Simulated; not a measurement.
# Calculations on C$_{4}$H$_{13}$Al

## 1. Relaxation

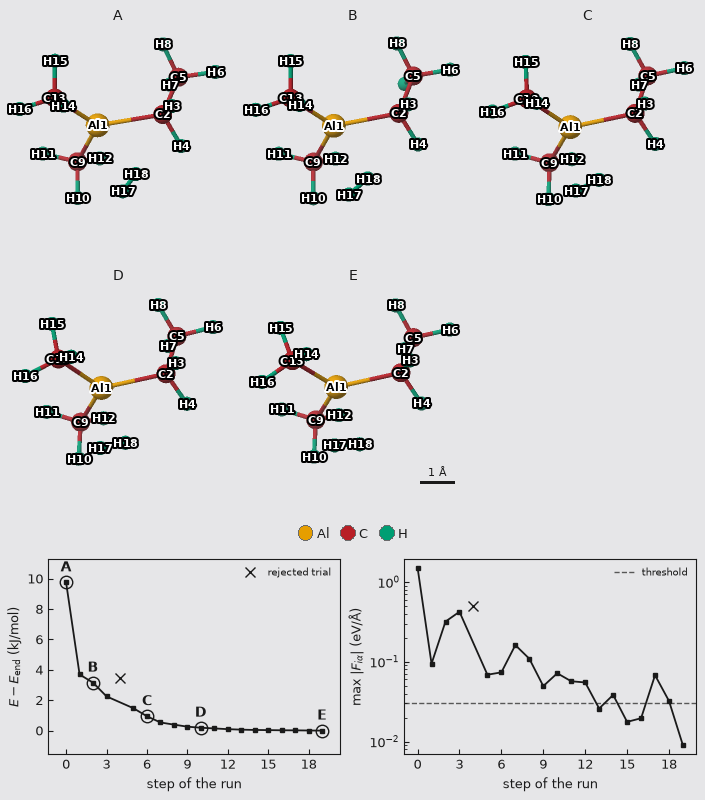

Frames of a relaxation of C4H13Al, marked on the history of the run. The picture is a ball-and-stick view, seen from a free direction.

The run was meant to prepare an end point of a later path (reaction) calculation, from a guessed geometry; whether the relaxed structure still is that end point isn't judged here.

Level of theory: RKS LDA/6-31G*. (no spin polarisation; force threshold 0.03 eV/Å; at most 50 steps)

What happens along the run?

Answer. The largest move after the best rigid fit is that of H17, 0.74 Å. By element the largest moves are H 0.74 Å, Al 0.16 Å, C 0.16 Å. Among the contacts that change: Al1–H17 2.759 → 2.276 Å, Al1–H18 2.344 → 2.226 Å, H17–H18 0.723 → 0.776 Å. Among other motions, groups turn about Al1–C13 by about 25°. After 18 accepted moves (19 points after the start) the energy has fallen by 9.75 kJ/mol. Largest force component: 1.5 eV/Å at the start, 0.0089 eV/Å at the end. The line search rejected the trial step at point 4 of the run, counted from 0. The forces were under the threshold at step 13 (counted from 0), but the run went on from there. Cost: 86 s on 2 threads of Intel(R) Xeon(R) Processor @ 2.50GHz (Skylake/Cascade Lake), with other jobs on the host, peak memory 0.17 GiB. From step 0 to 2: H17 moves most (0.28 Å), energy −6.60 kJ/mol. From step 2 to 6: H17 moves most (0.33 Å), energy −2.21 kJ/mol. From step 6 to 10: H16 moves most (0.24 Å), energy −0.76 kJ/mol. From step 10 to 19: H atoms move most (0.23 Å), energy −0.19 kJ/mol.

```csv
step,"E − E(0), kJ/mol","largest force component, eV/Å",note
0,0.00,1.5146,
1,-6.05,0.0946,
2,-6.60,0.3193,
3,-7.50,0.4237,
4,-6.31,0.5057,rejected
5,-8.28,0.0688,
6,-8.81,0.0737,
7,-9.22,0.1618,
8,-9.36,0.1092,
9,-9.49,0.0495,
10,-9.56,0.0718,
11,-9.61,0.0569,
12,-9.66,0.0550,
13,-9.69,0.0259,
14,-9.71,0.0384,
15,-9.72,0.0176,
16,-9.73,0.0196,
17,-9.73,0.0678,
18,-9.74,0.0322,
19,-9.75,0.0089,
```

## 2. Relaxation

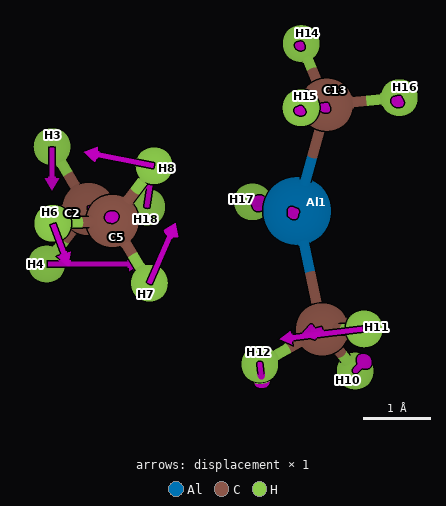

A relaxation of C4H13Al. The starting structure is drawn; purple arrows show the displacements, at their true length. The two geometries are superimposed by the best rigid fit.

Style: ball-and-stick. Shown face on.

The run was meant to prepare an end point of a later path (reaction) calculation, from a guessed geometry; whether the relaxed structure still is that end point isn't judged here.

These are results of an electronic-structure code, RKS LDA/6-31G*, not measurements. (no spin polarisation; force threshold 0.03 eV/Å; at most 50 steps)

> What happened in the run?

After 27 accepted moves (30 points after the start) the energy has fallen by 0.192 eV. The largest force component goes from 0.61 to 0.026 eV/Å. The line search rejected the trial steps at points 14, 19, 22 of the run, counted from 0. The forces were under the threshold at step 18 (counted from 0), but the run went on from there. The largest move after the best rigid fit is that of an H atom, 1.49 Å. Largest moves by element: H 1.49 Å, C 0.50 Å, Al 0.29 Å. Some distances before and after: Al–H 3.875 → 2.278 Å, Al–C 3.166 → 2.665 Å, Al–H 1.576 → 1.614 Å, Al–H 2.319 → 2.285 Å. Bond angles that change, for instance: H–C–H 105.6° → 110.7°, H–C–H 107.8° → 104.9°, C–C–H 113.7° → 111.4°. Among other motions, groups turn about Al–C by about 50°.

## 3. Path

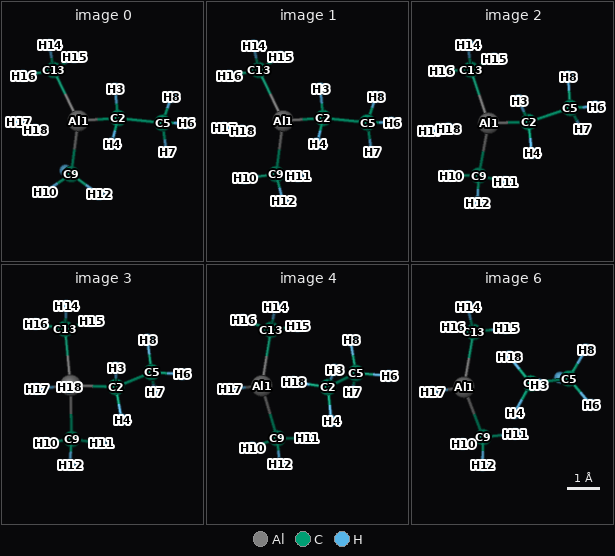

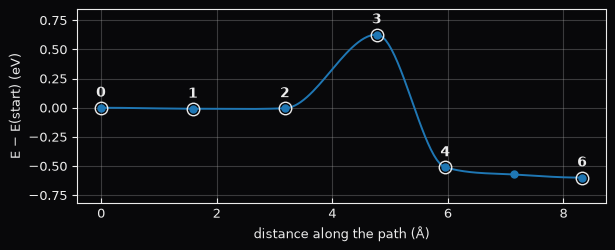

A search for the minimum-energy path of C₄H₁₃Al, made up at the start of C$_{4}$H$_{11}$Al and H$_{2}$ by the nudged elastic band. Images are numbered from 0 (start) to 6 (end). Style: ball-and-stick. Shown at a tilt.

Method: RKS LDA/6-31G*. Settings: 5 movable images; climbing image; force threshold 0.05 eV/Å; iteration limit 60; starting path through a guess of the saddle point.

Describe the mechanism and the energy profile.

Answer. Forward barrier 0.63 eV, backward barrier 1.23 eV, with image 3 at the top; the reaction energy is −0.60 eV. Breaking: Al1–C2 (1.97 → 2.13 at the top → 2.67 Å), H17–H18 (0.78 → 1.06 at the top → 2.74 Å). Forming: Al1–H17 (2.28 → 1.78 at the top → 1.61 Å), C2–H18 (2.70 → 1.53 at the top → 1.11 Å). The band converged in 20 iterations, with a climbing image at the top. At the top, the vibrational analysis gives one imaginary mode (1013i cm⁻¹), as a transition state must have.

Limits of the set-up: the start holds two separate molecules, 2.2 Å apart at their closest, whose relative position is a soft coordinate and is computed without a dispersion correction.

The run took 7 min on 2 threads of Intel(R) Xeon(R) Processor @ 2.50GHz (Skylake/Cascade Lake) (shared host), peak memory 0.17 GiB.
